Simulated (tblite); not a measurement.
## C$_{4}$H$_{9}$GeO: geometry relaxation (part 4 of 4)

C$_{4}$H$_{9}$GeO, multiplicity 2; GFN2-xTB geometry optimisation, gas phase (tblite 0.8.0). It belongs to a series of runs on one base structure; here: H removed from Ge.

Geometry of the input (Å):
```
C  2.2551  1.2672  -0.5143
C  2.1843  -0.0714  -0.4572
Ge 0.9493  -1.0832  -1.4527
O  -0.7490  -0.7657  -1.1375
C  -1.0467  -0.2069  0.1097
C  -2.5315  0.0253  0.3011
H  3.0098  1.7277  0.1122
H  1.5853  1.8471  -1.1438
H  2.8868  -0.6351  0.2090
H  1.3318  -2.5280  -1.7485
H  -0.5755  0.8012  0.0934
H  -0.6279  -0.7448  0.9683
H  -2.6363  0.9652  0.8991
H  -3.0295  0.1748  -0.6715
H  -3.0105  -0.7652  0.9049
```

Trajectory as extended XYZ, continued:
```
15
Properties=species:S:1:pos:R:3:forces:R:3 step=137 energy=-519.26941
C     1.9442    1.3505   -0.7467    0.0010  -0.0050   0.0040
C     2.0458    0.0417   -0.8383   -0.0020   0.0010  -0.0030
Ge    0.5733   -1.2188   -1.4905   -0.0050  -0.0080   0.0050
O    -0.4186   -1.4399   -0.0046    0.0040   0.0040  -0.0040
C    -1.0477   -0.4566    0.7592    0.0040   0.0000  -0.0050
C    -2.1108    0.3016   -0.0264   -0.0050   0.0060  -0.0070
H     2.7256    1.9709   -0.3263    0.0040  -0.0010   0.0060
H     1.0710    1.8828   -1.0939   -0.0100  -0.0040   0.0040
H     2.9323   -0.4845   -0.5082    0.0080   0.0020  -0.0070
H     1.1972   -2.6763   -1.3401    0.0000   0.0010   0.0040
H    -0.3065    0.2546    1.1502    0.0030   0.0050  -0.0030
H    -1.5142   -0.9695    1.6095    0.0020  -0.0010   0.0030
H    -2.6021    1.0325    0.6105    0.0000   0.0000   0.0010
H    -1.6426    0.8124   -0.8682   -0.0010   0.0050   0.0050
H    -2.8514   -0.3937   -0.4138   -0.0030  -0.0050  -0.0040
15
Properties=species:S:1:pos:R:3:forces:R:3 step=141 energy=-519.26960
C     1.9427    1.3471   -0.7403   -0.0060   0.0150  -0.0090
C     2.0469    0.0388   -0.8370    0.0060   0.0040  -0.0020
Ge    0.5778   -1.2203   -1.4959   -0.0020   0.0010  -0.0090
O    -0.4211   -1.4370   -0.0154   -0.0030  -0.0050   0.0100
C    -1.0428   -0.4517    0.7515   -0.0020  -0.0040   0.0140
C    -2.1171    0.3011   -0.0247    0.0070  -0.0020   0.0060
H     2.7212    1.9677   -0.3144    0.0010  -0.0050   0.0040
H     1.0709    1.8794   -1.0919   -0.0060  -0.0070   0.0140
H     2.9343   -0.4851   -0.5061    0.0070  -0.0080  -0.0020
H     1.2010   -2.6764   -1.3401    0.0000  -0.0090   0.0040
H    -0.2974    0.2604    1.1327   -0.0020   0.0190  -0.0140
H    -1.4984   -0.9608    1.6106    0.0020  -0.0060  -0.0150
H    -2.6047    1.0293    0.6183   -0.0050   0.0000  -0.0070
H    -1.6597    0.8145   -0.8709   -0.0060  -0.0010   0.0060
H    -2.8581   -0.3989   -0.4038    0.0070   0.0090  -0.0010
15
Properties=species:S:1:pos:R:3:forces:R:3 step=144 energy=-519.27024
C     1.9333    1.3382   -0.7340   -0.0080  -0.0040   0.0080
C     2.0526    0.0327   -0.8474    0.0090  -0.0170  -0.0010
Ge    0.5805   -1.2325   -1.4920    0.0180   0.0380  -0.0090
O    -0.4240   -1.4339   -0.0138    0.0180  -0.0080   0.0170
C    -1.0429   -0.4446    0.7501    0.0100  -0.0110   0.0090
C    -2.1157    0.3071   -0.0288    0.0020  -0.0050   0.0210
H     2.7116    1.9629   -0.3153    0.0090   0.0140   0.0030
H     1.0456    1.8601   -1.0584   -0.0150   0.0150   0.0040
H     2.9557   -0.4809   -0.5417   -0.0160  -0.0100  -0.0150
H     1.2107   -2.6804   -1.3208   -0.0030  -0.0380   0.0080
H    -0.2969    0.2677    1.1301    0.0020   0.0130  -0.0190
H    -1.4983   -0.9512    1.6109   -0.0080  -0.0030  -0.0180
H    -2.6145    1.0230    0.6190   -0.0230   0.0040  -0.0060
H    -1.6566    0.8371   -0.8635   -0.0010  -0.0170  -0.0050
H    -2.8455   -0.3974   -0.4219    0.0070   0.0280   0.0010
15
Properties=species:S:1:pos:R:3:forces:R:3 step=147 energy=-519.27157
C     1.9345    1.3249   -0.7231    0.0100  -0.0130   0.0230
C     2.0693    0.0248   -0.8792    0.0020   0.0020   0.0060
Ge    0.5847   -1.2454   -1.4811   -0.0060   0.0150   0.0370
O    -0.4120   -1.4162    0.0082    0.0340   0.0180  -0.0070
C    -1.0486   -0.4274    0.7578   -0.0030   0.0060  -0.0220
C    -2.1196    0.3091   -0.0379   -0.0260   0.0040  -0.0100
H     2.7253    1.9509   -0.3294   -0.0030   0.0090  -0.0010
H     1.0212    1.8406   -0.9796   -0.0080   0.0060  -0.0040
H     2.9965   -0.4806   -0.6394   -0.0190  -0.0010  -0.0220
H     1.2038   -2.6928   -1.2674    0.0060  -0.0280  -0.0100
H    -0.3163    0.2980    1.1400    0.0120  -0.0190  -0.0020
H    -1.5114   -0.9346    1.6134    0.0000   0.0020   0.0090
H    -2.6606    0.9974    0.6068   -0.0020  -0.0020  -0.0110
H    -1.6552    0.8679   -0.8507    0.0060  -0.0180   0.0000
H    -2.8161   -0.4087   -0.4660   -0.0030   0.0190   0.0130
15
Properties=species:S:1:pos:R:3:forces:R:3 step=150 energy=-519.27203
C     1.9357    1.3214   -0.7171   -0.0070   0.0060  -0.0080
C     2.0754    0.0236   -0.8881    0.0050   0.0100   0.0080
Ge    0.5892   -1.2502   -1.4725   -0.0080  -0.0110  -0.0050
O    -0.4046   -1.4091    0.0157   -0.0050   0.0020   0.0010
C    -1.0522   -0.4229    0.7589   -0.0090   0.0070   0.0010
C    -2.1228    0.3108   -0.0413    0.0020  -0.0080  -0.0070
H     2.7299    1.9512   -0.3360   -0.0050  -0.0030   0.0020
H     1.0145    1.8342   -0.9551    0.0140  -0.0140   0.0170
H     3.0098   -0.4799   -0.6755   -0.0030   0.0060  -0.0060
H     1.2042   -2.7027   -1.2524    0.0020   0.0060  -0.0060
H    -0.3234    0.3031    1.1461    0.0010   0.0020   0.0000
H    -1.5181   -0.9313    1.6123    0.0000  -0.0010   0.0060
H    -2.6741    0.9907    0.6033    0.0090   0.0080  -0.0080
H    -1.6553    0.8766   -0.8471    0.0020  -0.0090  -0.0050
H    -2.8128   -0.4072   -0.4789    0.0030   0.0000   0.0110
15
Properties=species:S:1:pos:R:3:forces:R:3 step=154 energy=-519.27218
C     1.9350    1.3197   -0.7142   -0.0010  -0.0100   0.0080
C     2.0767    0.0230   -0.8907   -0.0030  -0.0100  -0.0080
Ge    0.5895   -1.2553   -1.4702    0.0070   0.0110   0.0010
O    -0.4061   -1.4076    0.0171    0.0000  -0.0110   0.0020
C    -1.0539   -0.4202    0.7589    0.0110  -0.0080   0.0020
C    -2.1234    0.3120   -0.0432    0.0030   0.0050   0.0020
H     2.7302    1.9513   -0.3387    0.0020  -0.0010   0.0020
H     1.0086    1.8279   -0.9372   -0.0100   0.0080   0.0050
H     3.0151   -0.4786   -0.6929    0.0020   0.0050  -0.0040
H     1.2092   -2.7056   -1.2456   -0.0030   0.0060  -0.0020
H    -0.3244    0.3060    1.1443   -0.0010   0.0030   0.0050
H    -1.5188   -0.9282    1.6135   -0.0020   0.0080  -0.0030
H    -2.6769    0.9898    0.6014    0.0010   0.0120  -0.0080
H    -1.6547    0.8804   -0.8464    0.0030  -0.0100  -0.0100
H    -2.8102   -0.4065   -0.4836   -0.0080  -0.0070   0.0070
15
Properties=species:S:1:pos:R:3:forces:R:3 step=157 energy=-519.27284
C     1.9324    1.3119   -0.7035   -0.0170  -0.0370   0.0200
C     2.0837    0.0212   -0.9166    0.0130   0.0070  -0.0250
Ge    0.5900   -1.2701   -1.4485   -0.0020   0.0070   0.0250
O    -0.3965   -1.3992    0.0474   -0.0030  -0.0290  -0.0060
C    -1.0678   -0.4152    0.7722    0.0100  -0.0030  -0.0060
C    -2.1158    0.3170   -0.0573    0.0060   0.0300  -0.0420
H     2.7399    1.9503   -0.3677    0.0010  -0.0050   0.0010
H     0.9823    1.8058   -0.8456    0.0050   0.0050  -0.0010
H     3.0440   -0.4653   -0.8015   -0.0090   0.0150   0.0000
H     1.2143   -2.7167   -1.2011   -0.0060   0.0250   0.0000
H    -0.3504    0.3121    1.1766    0.0020   0.0020   0.0210
H    -1.5568   -0.9245    1.6131    0.0170   0.0110  -0.0120
H    -2.6874    0.9944    0.5718    0.0030   0.0090  -0.0050
H    -1.6265    0.8870   -0.8485   -0.0060  -0.0250   0.0170
H    -2.7898   -0.4007   -0.5183   -0.0110  -0.0130   0.0140
15
Properties=species:S:1:pos:R:3:forces:R:3 step=160 energy=-519.25961
C     1.9116    1.2795   -0.6404   -0.2100  -0.1650  -0.0130
C     2.0829    0.0154   -0.9959    0.3140   0.1920  -0.0290
Ge    0.5790   -1.3062   -1.3937    0.0330  -0.0170   0.0540
O    -0.3697   -1.3807    0.1302   -0.0350   0.0150   0.0280
C    -1.0877   -0.3873    0.7976   -0.0140   0.0430  -0.0250
C    -2.0931    0.3201   -0.1060    0.0200   0.0560  -0.0200
H     2.7503    1.9270   -0.4048   -0.1090  -0.0150  -0.0090
H     0.9196    1.7406   -0.5417    0.5250  -0.2950  -0.0770
H     3.0879   -0.4173   -1.1286   -0.5450   0.2820   0.1050
H     1.2369   -2.7280   -1.0988   -0.0210   0.0350  -0.0010
H    -0.3987    0.3509    1.2312    0.0110  -0.0060  -0.0150
H    -1.6238   -0.8758    1.6219    0.0270  -0.0320  -0.0210
H    -2.6763    1.0451    0.4608    0.0300  -0.0880  -0.0190
H    -1.5653    0.8418   -0.9077   -0.0140  -0.0560   0.0320
H    -2.7580   -0.4172   -0.5517   -0.0110   0.0500   0.0090
15
Properties=species:S:1:pos:R:3:forces:R:3 step=163 energy=-519.27604
C     1.9110    1.2896   -0.6558   -0.0150  -0.0160   0.0090
C     2.0742    0.0192   -0.9646    0.0100   0.0440  -0.0120
Ge    0.5806   -1.2928   -1.4210   -0.0040   0.0040  -0.0010
O    -0.3864   -1.3961    0.0887   -0.0020   0.0120   0.0230
C    -1.0703   -0.3957    0.7800   -0.0020  -0.0060  -0.0020
C    -2.1002    0.3186   -0.0882    0.0130  -0.0110   0.0330
H     2.7343    1.9319   -0.3694    0.0060  -0.0050   0.0020
H     0.9403    1.7644   -0.6618    0.0110  -0.0250  -0.0060
H     3.0578   -0.4320   -0.9888   -0.0100   0.0020   0.0050
H     1.2312   -2.7172   -1.1479   -0.0040   0.0020   0.0040
H    -0.3602    0.3361    1.1902    0.0010   0.0000  -0.0210
H    -1.5784   -0.8844    1.6208    0.0010  -0.0180   0.0040
H    -2.6633    1.0343    0.5057   -0.0050  -0.0090  -0.0060
H    -1.5927    0.8437   -0.8971   -0.0050  -0.0090  -0.0320
H    -2.7823   -0.4117   -0.5186    0.0050   0.0350  -0.0020
15
Properties=species:S:1:pos:R:3:forces:R:3 step=167 energy=-519.27686
C     1.8944    1.2826   -0.6335    0.0080  -0.0050   0.0020
C     2.0655    0.0234   -0.9796   -0.0080   0.0050  -0.0030
Ge    0.5785   -1.3012   -1.4183   -0.0200   0.0080   0.0020
O    -0.3821   -1.3995    0.0978    0.0140  -0.0020  -0.0100
C    -1.0649   -0.3924    0.7789    0.0010  -0.0070   0.0030
C    -2.0890    0.3201   -0.0966   -0.0040  -0.0010  -0.0040
H     2.7170    1.9285   -0.3524   -0.0010  -0.0050  -0.0010
H     0.9181    1.7427   -0.6042   -0.0090  -0.0010  -0.0020
H     3.0518   -0.4164   -1.0404    0.0180   0.0030   0.0040
H     1.2392   -2.7179   -1.1387    0.0020  -0.0040   0.0060
H    -0.3528    0.3407    1.1829    0.0020   0.0000  -0.0040
H    -1.5760   -0.8737    1.6222    0.0000  -0.0020   0.0060
H    -2.6306    1.0624    0.4835   -0.0070   0.0110   0.0070
H    -1.5807    0.8111   -0.9268    0.0030   0.0010  -0.0050
H    -2.7930   -0.4025   -0.5024    0.0000  -0.0010  -0.0030
15
Properties=species:S:1:pos:R:3:forces:R:3 step=170 energy=-519.27697
C     1.8917    1.2800   -0.6326   -0.0030  -0.0020   0.0020
C     2.0682    0.0217   -0.9789   -0.0050   0.0020   0.0020
Ge    0.5804   -1.3011   -1.4237    0.0000   0.0010  -0.0060
O    -0.3814   -1.3976    0.0902    0.0020   0.0000   0.0010
C    -1.0610   -0.3906    0.7749    0.0040  -0.0010  -0.0010
C    -2.0915    0.3210   -0.0942   -0.0030   0.0050  -0.0020
H     2.7102    1.9266   -0.3424    0.0020   0.0010   0.0000
H     0.9137    1.7377   -0.6127    0.0010   0.0000  -0.0010
H     3.0562   -0.4163   -1.0294    0.0060  -0.0010   0.0000
H     1.2392   -2.7189   -1.1404   -0.0020  -0.0010   0.0010
H    -0.3468    0.3438    1.1731   -0.0020  -0.0040  -0.0010
H    -1.5656   -0.8722    1.6221    0.0000   0.0020   0.0020
H    -2.6327    1.0600    0.4912    0.0000   0.0030  -0.0030
H    -1.5893    0.8162   -0.9260    0.0010  -0.0030   0.0060
H    -2.7955   -0.4022   -0.4989   -0.0020  -0.0040   0.0010
```

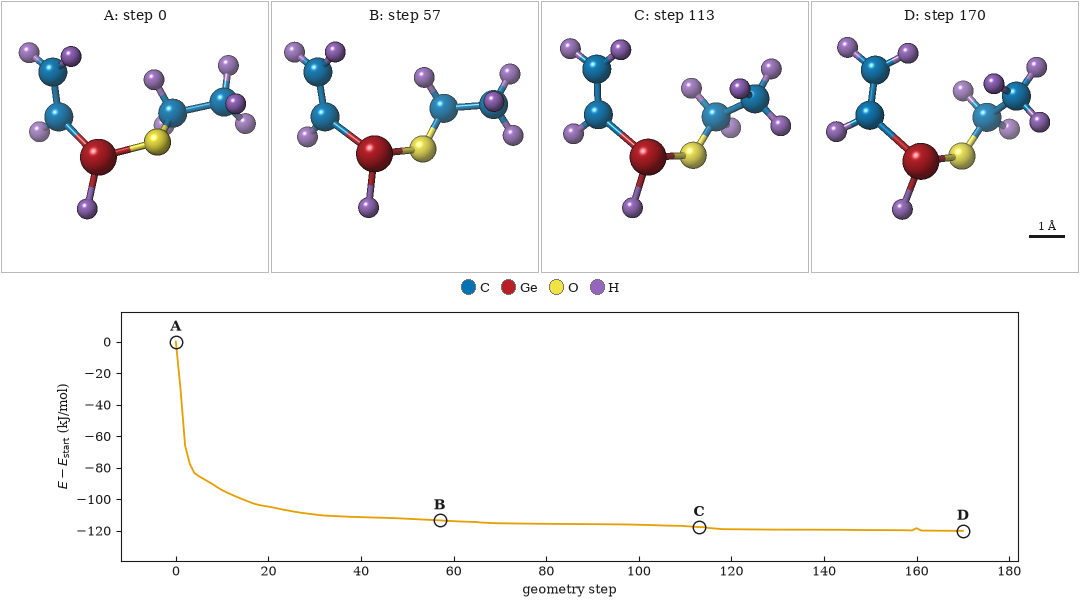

Figure 1. Frames of the relaxation (ball-and-stick view, seen on its broad side) above the curves, on which the letters mark them (steps are counted from 0).

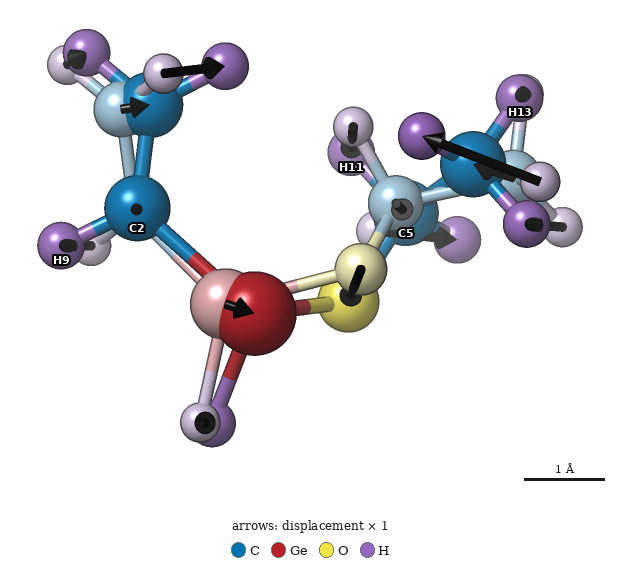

Figure 2. Start (faint) and end (solid) with the displacements as black arrows, at true length (ball-and-stick view, seen on its broad side). The two geometries are laid on each other by the best rigid fit. The largest move after the best rigid fit is that of H14, 1.60 Å. Largest moves by element: H 1.60 Å, O 1.35 Å, C 0.69 Å, Ge 0.39 Å. Distances before and after: C2–Ge3 1.881 → 2.040 Å, Ge3–H10 1.524 → 1.589 Å, Ge3–O4 1.756 → 1.796 Å, C2–H9 1.120 → 1.082 Å. Among the angles that change: O4–Ge3–H10 116.7° → 91.4°, Ge3–O4–C5 116.0° → 129.5°, C2–Ge3–H10 116.6° → 103.7°. The energy falls by 120.1 kJ/mol in 170 geometry steps. Largest force component: 3.4 eV/Å at the start, 0.006 eV/Å at the end. (Atoms are counted from 1 in the order of the input.)

Summary:

| quantity | value |
| --- | --- |
| outcome | converged |
| total energy | −519.2770 eV |
| hardware | 1 CPU thread, shared host |
| wall time | 1.5 s |
| peak memory | 0.18 GiB |

Hardware used: one thread of Arm Neoverse N1. The machine was shared with other jobs.
